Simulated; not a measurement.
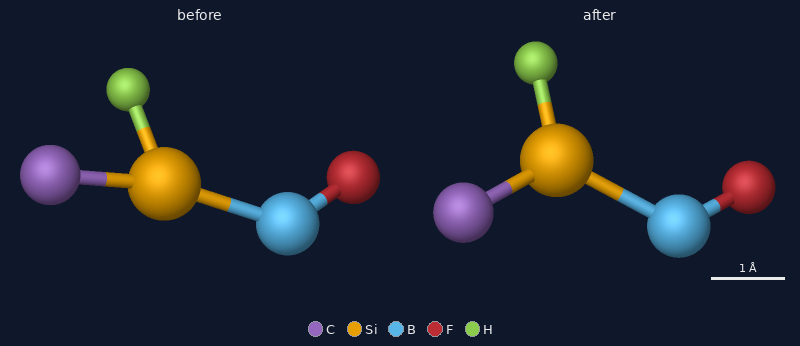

The structure of CHBFSi (multiplicity 2) before (left) and after (right) a relaxation, at one scale.

Style: ball-and-stick. Shown at a tilt.

The run was meant to prepare an end point of a later path (hydrogen shift) calculation, from a guessed geometry; whether the relaxed structure still is that end point isn't judged here.

Computed with an electronic-structure code, UKS PBE0/STO-3G. (collinear spin; force threshold 0.02 eV/Å; at most 50 steps)

> What changed between the two?

Over 11 geometry steps the energy falls by 0.438 eV. The largest force component goes from 1.4 to 0.0067 eV/Å. The C atom moves most after the best rigid fit: 0.57 Å. Largest moves by element: C 0.57 Å, H 0.44 Å, Si 0.35 Å, F 0.18 Å, B 0.14 Å. Near-neighbour distances that change, for instance: B–Si 1.868 → 1.949 Å, C–Si 1.711 → 1.735 Å, B–F 1.323 → 1.304 Å, H–Si 1.440 → 1.453 Å. Among the angles between lasting bonds that change: C–Si–B 165.9° → 123.2°, C–Si–H 73.4° → 114.1°, Si–B–F 129.6° → 123.4°.

Limits of the set-up: STO-3G is a minimal basis, so the numbers are rough.

The PBE0/STO-3G relaxation behind this (5 atoms in its input) took 35 s on one thread of Intel Xeon at 2.7 GHz, with a peak memory of 0.16 GiB. Launch command: `dft run input.yaml --threads 1 --pin off --max-ram 2048MiB --backend cpu --events-out ev --progress --plain --runs-dir out`. The host was shared with other jobs. The program was a development build.
